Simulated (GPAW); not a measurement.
# Foreign atoms in a relaxed Pd chain: which ones block the current?

One atom thick, a chain of Pd offers 4 channels a spin at the Fermi level. How much of the current survives when a foreign atom sits in the chain or at its side?

**Method.** GPAW 26.7.0 in a basis of numerical atomic orbitals with PAW setups; lead and junction are solved self-consistently in repeated cells 9 Å or more across, their Hamiltonian and overlap matrices go into Green's functions with semi-infinite leads (ASE), and T is the Landauer transmission at zero bias, at the junction cell's Fermi level, for one spin or as the mean of both where a run is spin-polarised. Basis dzp and PBE unless a column says otherwise. The atoms between the held lead ends were first relaxed in the dzp basis, within the symmetry of the start (GPAW, PBE, forces under 0.05 eV/Å; an orbital basis tends to overbind); the leads kept an estimated spacing and the cell its length.

What came out:

| atom | place | T, dzp | T, minimal basis |
| --- | --- | --- | --- |
| Cl | in line, replacing one chain atom | 2.96 | 2.95 |
| C | two in line | 2.79 | 2.91 |
| Cu | in line, replacing one chain atom | 2.73 | 2.56 |
| Ti | beside one bond | 1.18 | 1.07 |
| Al | in line, replacing one chain atom | 1.08 | 1.08 |

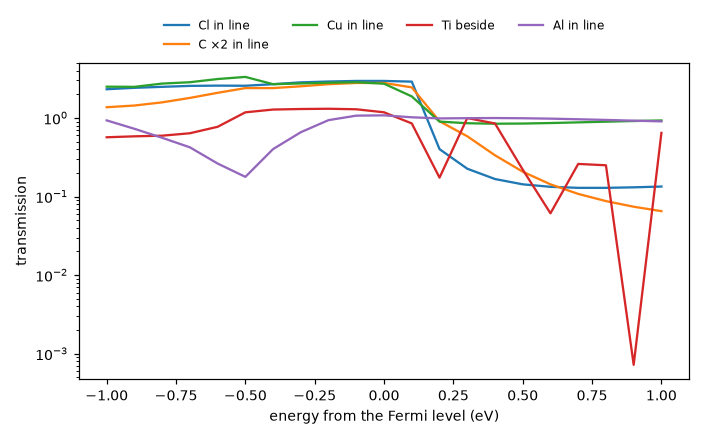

Transmission near the Fermi level for the first 5 junctions of the table, dzp basis.

**Answer.** T at the Fermi level runs from 2.96 (Cl in line) down to 1.08 (Al in line), against 4 open channels a spin in the clean chain. The minimal basis misses the dzp value by a median factor of 1.04 and by 1.1 at worst, to be set beside the factor of 2.74 between the ends of the table.

Caveats: An evenly spaced straight chain is an idealisation of an electrode: free chains dimerise or zigzag, and their density of states has sharper edges than a bulk metal's. Once the lead is aligned to the junction's end layer, its own Fermi level lies within 0.01 eV of the zero used here in the dzp runs. No run was spin-polarised, so magnetic states weren't tested. Element, place and number of foreign atoms change together from row to row, so the order can't be credited to the element alone. T at one energy can sit on the flank of a resonance and move with small shifts of the Fermi level. Junctions whose dzp lead is shut at the Fermi level or whose end layer misses the lead by over 0.25 eV were left out, as were H in line (its neighbours overlap directly) and, where atoms were relaxed, moves over 0.6 Å, which change the site.

Measured cost of this study's runs, whether or not they are used above (GPAW, transmission, PBE, LCAO, k-mesh 1×1×2, transverse mesh 1×1), on shared hosts:

| formula | atoms | basis | hardware | wall time |
| --- | --- | --- | --- | --- |
| Pd16Cl | 17 | dzp | 1 thread of Arm Neoverse V2 | 5.2 min |
| Pd16Cl | 17 | sz(dzp) | 1 thread of Arm Neoverse V2 | 2.3 min |
| Pd8C | 18 | dzp | 1 thread of Intel Xeon Platinum 8375C at 2.90GHz (Ice Lake) | 6.6 min |
| Pd8C | 18 | sz(dzp) | 1 thread of Intel Xeon Platinum 8375C at 2.90GHz (Ice Lake) | 2.9 min |
| CuPd16 | 17 | dzp | 1 thread of Arm Neoverse V2 | 5 min |
| CuPd16 | 17 | sz(dzp) | 1 thread of Arm Neoverse V2 | 2.6 min |
| TiPd16 | 17 | dzp | 1 thread of Arm Neoverse V1 | 6.5 min |
| TiPd16 | 17 | sz(dzp) | 1 thread of Arm Neoverse V1 | 3.2 min |
| AlPd16 | 17 | dzp | 1 thread of Intel Xeon Platinum 8375C at 2.90GHz (Ice Lake) | 7.2 min |
| AlPd16 | 17 | sz(dzp) | 1 thread of Intel Xeon Platinum 8375C at 2.90GHz (Ice Lake) | 3.3 min |
